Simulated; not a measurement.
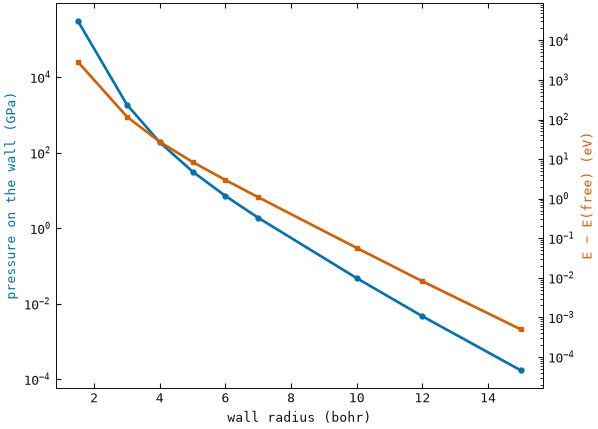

The neutral curium atom in the configuration [Rn] 5f7 6d1 7s2. It is put inside a hard spherical wall of varying radius. The calculation used the in-house radial solver at this level: scalar-relativistic Kohn-Sham, PBE, spin-unpolarised, spherical densities, finite nucleus. The plot shows the pressure on the wall (left axis) and the energy above the free species (right axis).

How do pressure and energy grow as the wall closes in?

The pressure grows from 0.00017 GPa at 15 bohr through 7.2 GPa at 6 bohr to 310000 GPa at 1.5 bohr, and the energy above the free species from 0.000496 eV through 2.96 eV to 2888 eV. The pressure is −dE/dV with V = 4πR³/3.

Time and hardware: 10 timed runs behind this needed 0.21 to 0.27 s of wall time each (median 0.25 s), on one thread (processor not recorded).
